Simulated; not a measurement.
Nudged elastic band of C2H9ClOSi2 (part 2 of 2)

The same run, continued: C2H9ClOSi2; RKS PBE-D4/6-31G*. It belongs to a series of runs on one base structure; here: band between the two ends.

Geometry of the input (Å):
```
O  -1.4364  -1.5046  1.6176
Si -0.9067  -0.5563  0.3339
C  0.9155  -0.7738  -0.0730
Si 1.4904  0.3002  -1.5250
C  -1.2544  1.2290  0.8757
Cl -0.0118  1.8202  2.0617
H  -1.1905  -2.4468  1.5624
H  -1.7288  -0.8137  -0.9048
H  1.1348  -1.8297  -0.3186
H  1.5049  -0.5092  0.8236
H  1.1610  1.7436  -1.2815
H  2.9721  0.1827  -1.7360
H  0.8039  -0.1251  -2.7910
H  -2.2373  1.3111  1.3659
H  -1.2386  1.9215  0.0185
```

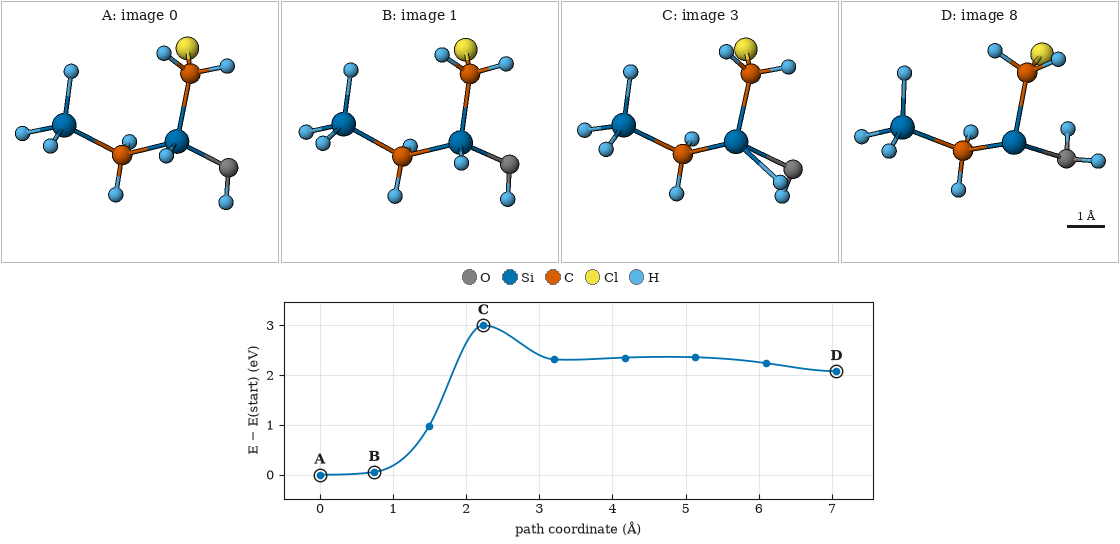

*Images of the last band (counted from 0; ball-and-stick, seen at a tilt) above the energy along the path; the line is a cubic interpolation that uses the forces.*

The highest image is number 3, 2.997 eV above the start and 0.920 eV above the end (the climbing image); the end lies 2.077 eV above the start. The path is 7.06 Å long. The band converged in 24 iterations.

```
Total energy: -32524.14771700 eV, -1195.2403829407 hartree
Atom 0 at    -1.597064    -1.517202     1.495027 Å, force    -0.001815     0.009940    -0.012059 eV/Å
Atom 1 at    -1.049038    -0.411181    -0.032479 Å, force    -0.008362    -0.017773     0.013027 eV/Å
Atom 2 at     0.807476    -0.745295    -0.229516 Å, force     0.005790     0.013265    -0.010146 eV/Å
Atom 3 at     1.628993     0.347490    -1.548137 Å, force    -0.006817    -0.005966     0.008497 eV/Å
Atom 4 at    -1.216323     1.328945     0.749617 Å, force     0.000149    -0.001857     0.001248 eV/Å
Atom 5 at     0.039633     1.707017     2.020971 Å, force    -0.001618    -0.003325     0.002641 eV/Å
Atom 6 at    -0.994452    -2.294955     1.559467 Å, force     0.001719    -0.001116    -0.003692 eV/Å
Atom 7 at    -2.151638    -1.614907     0.329705 Å, force     0.011527     0.004784     0.004666 eV/Å
Atom 8 at     0.980965    -1.799241    -0.512232 Å, force     0.000170    -0.005047     0.001764 eV/Å
Atom 9 at     1.305916    -0.546973     0.738832 Å, force    -0.000323    -0.000621     0.000558 eV/Å
Atom 10 at     1.317551     1.795859    -1.311157 Å, force     0.001268    -0.000448     0.001767 eV/Å
Atom 11 at     3.119866     0.175655    -1.534137 Å, force    -0.000029    -0.001670    -0.001974 eV/Å
Atom 12 at     1.125217    -0.018753    -2.914173 Å, force    -0.000987     0.001126     0.000264 eV/Å
Atom 13 at    -2.199093     1.427174     1.237133 Å, force    -0.000147     0.001187    -0.000948 eV/Å
Atom 14 at    -1.139909     2.115565    -0.019522 Å, force    -0.000525     0.007522    -0.005612 eV/Å
Dipole moment:     0.013457    -0.449978    -0.117104 e Å
this run last wrote the band of iteration 24 to [file]
```

The last band as extended XYZ (Å, eV, eV/Å):
```
15
Properties=species:S:1:pos:R:3:forces:R:3 image=0 energy=-32527.14482
O    -1.4364   -1.5046    1.6176    0.0001   0.0050  -0.0059
Si   -0.9067   -0.5563    0.3339    0.0068  -0.0038   0.0073
C     0.9155   -0.7738   -0.0730   -0.0099   0.0013  -0.0033
Si    1.4904    0.3002   -1.5250   -0.0007  -0.0034   0.0028
C    -1.2544    1.2290    0.8757    0.0040   0.0007  -0.0046
Cl   -0.0118    1.8202    2.0617   -0.0019   0.0015   0.0017
H    -1.1905   -2.4468    1.5624    0.0020  -0.0021  -0.0003
H    -1.7288   -0.8137   -0.9048   -0.0003   0.0010  -0.0015
H     1.1348   -1.8297   -0.3186    0.0021  -0.0026  -0.0018
H     1.5049   -0.5092    0.8236    0.0014   0.0005   0.0010
H     1.1610    1.7436   -1.2815    0.0017   0.0001  -0.0021
H     2.9721    0.1827   -1.7360   -0.0010   0.0021   0.0026
H     0.8039   -0.1251   -2.7910   -0.0020   0.0000   0.0013
H    -2.2373    1.3111    1.3659   -0.0012   0.0012   0.0027
H    -1.2386    1.9215    0.0185   -0.0010  -0.0014   0.0002
15
Properties=species:S:1:pos:R:3:forces:R:3 image=1 energy=-32527.09070
O    -1.2893   -1.4471    1.7680    0.0303  -0.0023   0.0213
Si   -0.9778   -0.5893    0.3548    0.0195  -0.0005   0.0464
C     0.8085   -0.7970   -0.2025    0.0123  -0.0087   0.0208
Si    1.5443    0.3605   -1.5122   -0.0252  -0.0119   0.0077
C    -1.2777    1.2297    0.8160   -0.0019  -0.0233   0.0179
Cl   -0.0114    1.7660    2.0071   -0.0071   0.0397  -0.0099
H    -1.0783   -2.3970    1.6963   -0.0201  -0.0135   0.0562
H    -1.9751   -1.0331   -0.6833    0.0737   0.1447  -0.1719
H     0.9914   -1.8371   -0.5301    0.0022  -0.0200   0.0041
H     1.4026   -0.6397    0.7180    0.0398  -0.0266   0.0034
H     1.2310    1.7999   -1.2286   -0.0308  -0.0096   0.0125
H     3.0399    0.2121   -1.5330   -0.0252   0.0001  -0.0126
H     1.0340    0.0316   -2.8857   -0.0405  -0.0060   0.0111
H    -2.2574    1.3816    1.2946   -0.0086  -0.0082   0.0108
H    -1.2067    1.9081   -0.0501   -0.0183  -0.0538  -0.0177
15
Properties=species:S:1:pos:R:3:forces:R:3 image=2 energy=-32526.17540
O    -1.3560   -1.4337    1.6959    0.9499   0.4134   0.9134
Si   -1.0416   -0.5595    0.2641    0.0145  -0.5827   1.1893
C     0.7729   -0.7577   -0.2573   -0.1132  -0.0516  -0.0839
Si    1.6079    0.3673   -1.5369   -0.1062  -0.0175   0.0045
C    -1.2569    1.2855    0.7676   -0.1498  -0.1359   0.0011
Cl    0.0171    1.6664    2.0199   -0.0757  -0.0351  -0.1086
H    -1.0277   -2.3441    1.5708   -0.0930  -0.0957   0.1815
H    -2.1827   -1.4126   -0.2054   -0.1096   0.7924  -1.9486
H     0.9810   -1.8052   -0.5384    0.0027  -0.0579  -0.0030
H     1.2918   -0.5746    0.7086   -0.0429  -0.0543  -0.0898
H     1.3147    1.8149   -1.2763   -0.0315   0.0000   0.0090
H     3.1031    0.1910   -1.5144   -0.0843  -0.0236   0.0253
H     1.1283    0.0306   -2.9180   -0.0236   0.0164  -0.0294
H    -2.2266    1.4259    1.2637   -0.0998   0.0659   0.0386
H    -1.1472    2.0550   -0.0144   -0.0376  -0.2338  -0.0993
15
Properties=species:S:1:pos:R:3:forces:R:3 image=3 energy=-32524.14768
O    -1.5971   -1.5172    1.4950   -0.0018   0.0099  -0.0121
Si   -1.0490   -0.4112   -0.0325   -0.0084  -0.0178   0.0130
C     0.8075   -0.7453   -0.2295    0.0058   0.0133  -0.0101
Si    1.6290    0.3475   -1.5481   -0.0068  -0.0060   0.0085
C    -1.2163    1.3289    0.7496    0.0001  -0.0019   0.0012
Cl    0.0396    1.7070    2.0210   -0.0016  -0.0033   0.0026
H    -0.9945   -2.2950    1.5595    0.0017  -0.0011  -0.0037
H    -2.1516   -1.6149    0.3297    0.0115   0.0048   0.0047
H     0.9810   -1.7992   -0.5122    0.0002  -0.0050   0.0018
H     1.3059   -0.5470    0.7388   -0.0003  -0.0006   0.0006
H     1.3176    1.7959   -1.3112    0.0013  -0.0004   0.0018
H     3.1199    0.1757   -1.5341    0.0000  -0.0017  -0.0020
H     1.1252   -0.0188   -2.9142   -0.0010   0.0011   0.0003
H    -2.1991    1.4272    1.2371   -0.0001   0.0012  -0.0009
H    -1.1399    2.1156   -0.0195   -0.0005   0.0075  -0.0056
15
Properties=species:S:1:pos:R:3:forces:R:3 image=4 energy=-32524.83028
O    -1.6612   -1.4672    1.3140   -0.0201   0.0108  -0.0330
Si   -1.1298   -0.2749   -0.3489   -0.0148   0.0194  -0.0685
C     0.7404   -0.7210   -0.2557    0.0007   0.0199  -0.0045
Si    1.6491    0.3176   -1.5583   -0.0012  -0.0059   0.0028
C    -1.1785    1.3498    0.6999   -0.0005  -0.0021  -0.0001
Cl    0.0435    1.6042    2.0509    0.0045  -0.0310   0.0229
H    -0.8755   -1.9298    1.6841    0.0217   0.0566   0.0011
H    -2.1926   -2.1491    0.8505   -0.0113  -0.0997   0.0909
H     0.9177   -1.7798   -0.5228   -0.0073   0.0004  -0.0117
H     1.1989   -0.5029    0.7288   -0.0240  -0.0011  -0.0059
H     1.3416    1.7772   -1.3867    0.0077   0.0038  -0.0019
H     3.1388    0.1442   -1.4747    0.0065  -0.0022   0.0100
H     1.2132   -0.0836   -2.9384    0.0145   0.0042  -0.0042
H    -2.1692    1.4571    1.1726    0.0052   0.0005  -0.0074
H    -1.0582    2.2074    0.0143    0.0186   0.0262   0.0095
15
Properties=species:S:1:pos:R:3:forces:R:3 image=5 energy=-32524.79347
O    -1.4273   -1.4403    1.5126   -0.0093   0.0130   0.0079
Si   -1.1561   -0.3889   -0.3369    0.0047  -0.0040  -0.0106
C     0.7349   -0.7506   -0.3159   -0.0039  -0.0024  -0.0007
Si    1.6399    0.3567   -1.5619   -0.0031  -0.0045   0.0028
C    -1.1915    1.3047    0.6084   -0.0078   0.0109  -0.0039
Cl    0.0437    1.6323    1.9258    0.0136   0.0071   0.0047
H    -0.8813   -2.2539    1.4521    0.0285   0.0090   0.0092
H    -2.3577   -1.7512    1.5037   -0.0082  -0.0320  -0.0236
H     0.9508   -1.7945   -0.6133   -0.0074   0.0017   0.0021
H     1.1789   -0.5492    0.6779   -0.0052  -0.0029   0.0017
H     1.3170    1.8058   -1.3415    0.0008  -0.0017   0.0021
H     3.1303    0.1950   -1.4570   -0.0015  -0.0043   0.0010
H     1.2419    0.0080   -2.9684   -0.0030  -0.0001   0.0009
H    -2.1770    1.4613    1.0787    0.0028   0.0069   0.0056
H    -1.0683    2.1141   -0.1349   -0.0009   0.0035   0.0009
15
Properties=species:S:1:pos:R:3:forces:R:3 image=6 energy=-32524.78659
O    -1.2484   -1.5227    1.5620    0.0026  -0.0051  -0.0025
Si   -1.0956   -0.4893   -0.3187   -0.0005  -0.0134  -0.0040
C     0.8076   -0.7331   -0.3401    0.0063   0.0078  -0.0106
Si    1.6323    0.3826   -1.6279   -0.0022  -0.0005   0.0039
C    -1.2163    1.2184    0.6043   -0.0080  -0.0018   0.0063
Cl   -0.0378    1.5941    1.9646   -0.0056  -0.0031   0.0046
H    -1.3690   -2.4653    1.3169   -0.0221  -0.0091  -0.0096
H    -2.1044   -1.2583    1.9649    0.0131   0.0248   0.0202
H     1.0590   -1.7744   -0.6154    0.0041  -0.0012   0.0034
H     1.2483   -0.5034    0.6476    0.0037   0.0011   0.0021
H     1.2927    1.8272   -1.3972    0.0025   0.0030   0.0022
H     3.1289    0.2510   -1.5947    0.0025   0.0010  -0.0042
H     1.1747    0.0258   -3.0145    0.0001   0.0034  -0.0010
H    -2.2215    1.3839    1.0298    0.0014  -0.0037  -0.0049
H    -1.0725    2.0126   -0.1520    0.0020  -0.0032  -0.0057
15
Properties=species:S:1:pos:R:3:forces:R:3 image=7 energy=-32524.90436
O    -1.1779   -1.6085    1.4855    0.0086  -0.0178  -0.0246
Si   -1.0797   -0.5612   -0.3446   -0.0016  -0.0276  -0.0174
C     0.8338   -0.7163   -0.3779    0.0056   0.0060  -0.0108
Si    1.6167    0.4025   -1.6830    0.0030   0.0051  -0.0023
C    -1.2600    1.1361    0.6020   -0.0130  -0.0135   0.0057
Cl   -0.2351    1.3793    2.1276   -0.0560  -0.0494   0.0337
H    -1.8453   -2.3185    1.3905   -0.1126   0.0323   0.0088
H    -1.4897   -1.0060    2.1998    0.1324   0.0640   0.0468
H     1.1033   -1.7569   -0.6379    0.0126   0.0029   0.0030
H     1.2777   -0.4755    0.6057    0.0072   0.0076  -0.0014
H     1.2764    1.8455   -1.4338    0.0045   0.0045  -0.0010
H     3.1149    0.2838   -1.6929    0.0046   0.0053  -0.0087
H     1.1209    0.0540   -3.0583    0.0017   0.0067  -0.0051
H    -2.2936    1.3338    0.9314   -0.0187  -0.0122  -0.0335
H    -0.9843    1.9572   -0.0846    0.0217  -0.0138   0.0069
15
Properties=species:S:1:pos:R:3:forces:R:3 image=8 energy=-32525.06744
O    -1.1737   -1.6542    1.3985   -0.0170  -0.0167  -0.0055
Si   -1.0823   -0.6393   -0.3843    0.0058  -0.0051   0.0111
C     0.8434   -0.7211   -0.3806    0.0036  -0.0002  -0.0006
Si    1.5893    0.4094   -1.7000    0.0004   0.0026  -0.0048
C    -1.3106    1.0490    0.5917   -0.0055   0.0049  -0.0150
Cl   -0.4767    1.1417    2.2662    0.0004   0.0048  -0.0081
H    -2.1117   -1.8587    1.6026    0.0057   0.0008  -0.0043
H    -0.8785   -0.9782    2.0804    0.0072   0.0145   0.0081
H     1.1567   -1.7542   -0.6213   -0.0029   0.0029  -0.0011
H     1.2871   -0.4483    0.5966   -0.0007  -0.0028  -0.0049
H     1.2734    1.8515   -1.4106    0.0015  -0.0018   0.0004
H     3.0855    0.2812   -1.7711   -0.0075   0.0013   0.0028
H     1.0360    0.0938   -3.0611    0.0036   0.0005   0.0037
H    -2.3643    1.2849    0.8113    0.0034  -0.0003   0.0020
H    -0.8953    1.8916    0.0109    0.0019  -0.0054   0.0162
```

Summary:

| quantity | value |
| --- | --- |
| outcome | converged |
| highest image above the start | 2.997 eV |
| highest image above the end | 0.920 eV |
| wall time | 6.2 min (CPU time 12 min) |
| peak memory | 0.2 GiB |

Whether the highest image is a saddle point, and of what order, was not checked.

Hardware used: 2 threads of Intel Xeon Platinum 8488C (Sapphire Rapids). The host was shared, and the program was a development build.
